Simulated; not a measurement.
**Run report: Ta, single-point calculation**

System: Ta (P6₃/mmc, 2 atoms in the cell).
Method: DFT r2SCAN, scalar-relativistic, plane waves, PAW, no spin polarisation.

The structure was built on a prototype by a generator; it need not be a known phase. It belongs to a series of runs on one base structure; here: the reference on a denser mesh.

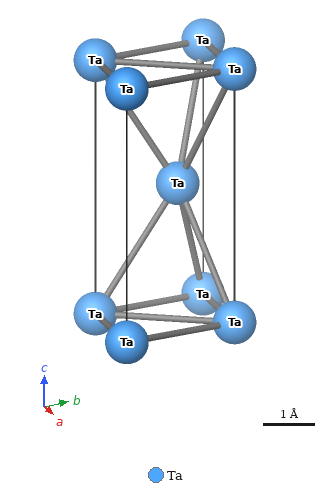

*The input geometry (ball-and-stick view of the cell of the calculation, seen slightly off an axis).*

Near neighbours in the crystal (not all of them lie inside the picture): Ta has 12 Ta at 2.89 to 3.06 Å.

## Summary

- outcome: converged
- space group (tolerance 0.01 Å): P6₃/mmc (194)
- electrons treated: 26
- free energy: −19888.0331 eV
- Fermi energy: 18.413 eV
- gap on the k-point mesh: none (metallic)
- pressure: 0.08 GPa
- largest force (length of the vector): under 0.001 eV/Å
- hardware: 1 thread of AMD EPYC (Zen 3), 189 GiB of memory available, shared host
- wall time: 2.2 min
- peak memory: 0.94 GiB

## Remarks

Spin–orbit coupling is left out, which matters for Ta.

## Input file
```yaml
crystal:
  lattice:
    - [2.8870494022, 0.0, 0.0]
    - [-1.4435247011, 2.5002581243, 0.0]
    - [0.0, 0.0, 5.1207178187]
  atoms:
    - { symbol: Ta, position: [0.0, 0.0, 0.0] }
    - { symbol: Ta, position: [0.3333333333, 0.6666666667, 0.5] }
basis:
  ecutwfc: 500
kpoints:
  mp_grid: { grid: [30, 30, 20] }
hamiltonian:
  xc: r2scan
scf:
  occupations: { method: gaussian, width: 0.1 }
output:
  forces: true
  stress: true
  eigenvalues: true
```

Run as:
```bash
dft run input.yaml --threads 1 --pin off --max-ram 2560MiB --backend cpu --events-out ev --progress --plain --runs-dir out
```

## Output
```
Engine: dft, x86_64-unknown-linux-gnu
Pseudopotentials: kind: paw
Pseudopotential: Ta, paw, valence charge 13, recommended cutoff 500 eV (meta_gga), Ta.paw
Functional definition: r2SCAN
  parameter k0 = 0.174
  parameter k1 = 0.065
  parameter a1 = 4.9479
  exchange = r2scan_x(k0 = k0, k1 = k1, a1 = a1)
  correlation = r2scan_c
Crystal: 2 atoms, lattice volume = 36.963 Å³
Basis set: ecut = 500 eV, 931 PW (Γ), exchange–correlation on 96×96×160 points (64 copies of the dense FFT grid, shifted against one another)
Bands: 17, of which v1, the nominal top of the filled ones, is band 13 counted from 1 (12 counted from 0)
Symmetry: 24 space group operations
Space group: P63/mmc (ITA 194), of the structure as read, at distance tolerance 3.3e-5 Å
k-points: 1001 of 18000
Non-local potential: Ta, projectors of the file, l = 0: 3, l = 1: 2, l = 2: 2, l = 3: 1
PAW form: soft (Blöchl's): semilocal exchange-correlation on the pseudo side does not see the compensation charge
PAW frozen core: Ta, regenerated for the run's functional (the file was generated under x = pbe(κ = 0.804, μ = 0.2195149727645171), c = pbe(β = 0.06672455060314922))
PAW one-centre angular grid: Ta, 590 points (default); XC on 160 Gauss nodes
Initial density: superposition of atomic densities (neutral atoms: chi_scale 0, normalization atom), corrected by the library's trained network
Initial wavefunctions: pseudopotential atomic-orbital guess
Functional: x = r2scan, c = r2scan; τ floored in thin density (d = 2e-4 eV/Å³)
SCF iter   1: F=—  HF=-19888.000380 eV  |F-HF|=—  |Δ(HF+E_count)|=         —  Δρ=8.38e-3  dr2=1.20e-2  dr2_τ=3.12e-2  ethr=1.77e-3  ⟨swp⟩=5.4  Hψ=82967  notcnv=0
preconditioner: auto → Kerker (q_TF=auto, 2.573 Å⁻¹)  [metal: Δε(μ)=0.001 eV  Ē_g=4.885 eV  σ=0.100 eV  W_gap=0.01  n_scr=10 (ndim 8)  ℏωp=19.3 eV  f_vac=0.000  D(μ)=2.37/eV (n_scr^D=22)]
SCF iter   2: F=—  HF=-19888.031602 eV  |F-HF|=—  |Δ(HF+E_count)|=   3.12e-2  Δρ=5.40e-3  dr2=4.99e-3  dr2_τ=5.42e-4  ethr=4.61e-5  ⟨swp⟩=2.1  Hψ=30801  notcnv=0
SCF iter   3: F=—  HF=-19888.033086 eV  |F-HF|=—  |Δ(HF+E_count)|=   1.48e-3  Δρ=6.74e-4  dr2=1.03e-4  dr2_τ=2.83e-5  ethr=1.92e-5  ⟨swp⟩=2.0  Hψ=21972  notcnv=0
SCF iter   4: F=—  HF=-19888.033122 eV  |F-HF|=—  |Δ(HF+E_count)|=   3.60e-5  Δρ=2.72e-4  dr2=1.98e-5  dr2_τ=1.13e-6  ethr=3.98e-7  ⟨swp⟩=2.7  Hψ=28294  notcnv=0
SCF iter   5: F=—  HF=-19888.033128 eV  |F-HF|=—  |Δ(HF+E_count)|=   5.93e-6  Δρ=5.52e-5  dr2=6.60e-7  dr2_τ=7.36e-8  ethr=7.60e-8  ⟨swp⟩=2.6  Hψ=22480  notcnv=0
SCF iter   6: F=-19888.033128 eV  HF=-19888.033128 eV  |F-HF|=4.52e-8  |Δ(HF+E_count)|=   3.66e-7  Δρ=1.72e-5  dr2=5.33e-8  dr2_τ=6.58e-9  ethr=3.85e-10  ⟨swp⟩=6.2  Hψ=78807  notcnv=0
SCF 1 converged in 6 iterations: F = -19888.033128 eV  dr2 = 5.33e-8
  greatest PAW one-centre occupation: 0.998 electrons in one spin orbital (limit 2), on the Ta atom at site 1 (counted from 0), in its partial waves of l = 0
```

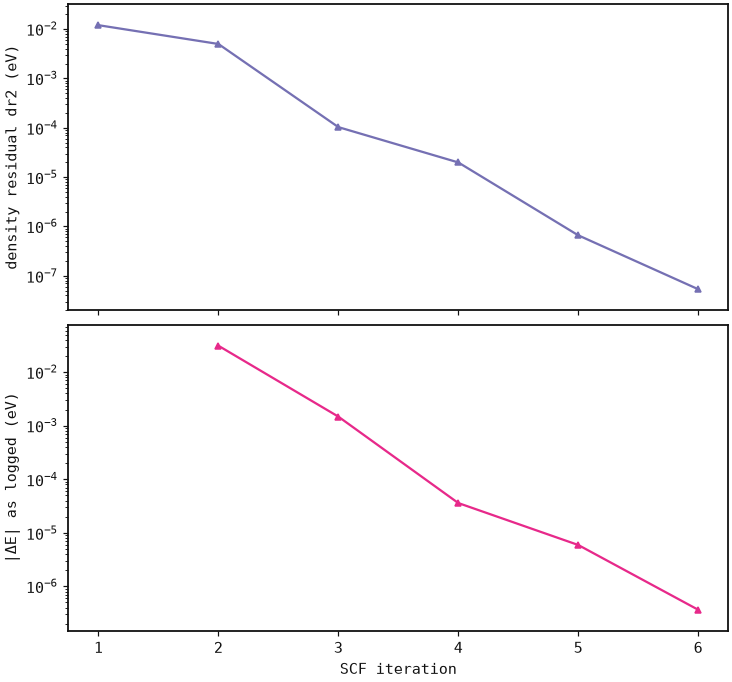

*Convergence of the self-consistent field: density residual dr2 and size of the energy change against the SCF iteration.*

The residual falls at every step.

```
SCF converged after 6 iterations
Free energy (F): -19888.033128 eV
Harris-Foulkes:  -19888.033128 eV  (|F-HF|=4.52e-8)
Internal energy: -19888.021141 eV  (E = F + TS)
E sigma→0 (E₀):  -19888.027135 eV
Entropy (-TS):   -0.011987 eV (-5.993 meV/atom)
Fermi energy:    18.413325 eV
--- Per-component energies (eV) ---
  E_band       = -245.977654
  E_kinetic    = 733.123110
  E_local      = -1132.094799  (includes V_loc(G=0)·N_el)
  E_nonlocal   = 29.826411
  E_hartree    = 392.348561
  E_xc         = -408.316655
  E_vxc        = -443.427872  (∫ρ·V_xc dr)
  E_paw        = -16845.735015  (= ΣΔE_a)
  E_vpaw       = -240.518828  (= ΣTr[D̂ρ^β])
  E_aug_tail   = 0.000159  (compensation charges beyond the density's cutoff)
  E_vtau       = 22.418407  (kinetic-family band-sum trace: ∫τ·v_τ [+ j·A + Jᵃ·Aᵃ] dr)
  E_ewald      = -2655.660353
  E_core_change = -1.512561  (= ΣΔE_core)
  E_smearing   = -0.011987  (= −TS)
  E_closure    = 0.000000  (closes the sum)
  Σ components = -19888.033128   (vs F -19888.033128, Δ=0.00e0)
--- Forces (eV/Å), atoms counted from 1 ---
  atom   1  Ta    -0.00000000    -0.00000000     0.00000000
  atom   2  Ta    -0.00000000     0.00000000    -0.00000000
  max |Σ_I F_I| component: 1.62e-17 eV/Å
--- Stress (GPa, compression-positive) ---
        0.111356       0.000000      -0.000000
       -0.000000       0.111356       0.000000
       -0.000000       0.000000       0.030542
  P = ⅓ Tr σ = 0.0844 GPa (0.844 kbar)
--- Band table (eV; the first three rows and the last of 1001) ---
  k-point 0: bands = ["-50.9626", "-50.8905", "-17.3153", "-16.3933", "-16.2892", "-16.2892", "-16.1979", "-16.1979", "9.7603", "13.2343", "17.8527", "18.1377", "19.1020", "19.1020", "19.7117", "19.7117", "21.6866"]
  k-point 1: bands = ["-50.9621", "-50.8910", "-17.3100", "-16.3994", "-16.2886", "-16.2886", "-16.1985", "-16.1985", "9.7837", "13.2237", "17.8394", "18.0995", "19.0984", "19.0984", "19.7016", "19.7016", "21.7100"]
  k-point 2: bands = ["-50.9608", "-50.8923", "-17.2941", "-16.4173", "-16.2870", "-16.2870", "-16.2002", "-16.2002", "9.8535", "13.1906", "17.8002", "17.9920", "19.0887", "19.0887", "19.6722", "19.6722", "21.7788"]
  k-point 1000: bands = ["-50.8152", "-50.8152", "-17.1429", "-17.1429", "-17.0223", "-17.0223", "-16.5454", "-16.5454", "15.9010", "15.9010", "16.2976", "16.2976", "17.6914", "17.6914", "20.1241", "20.1241", "23.9152"]
```
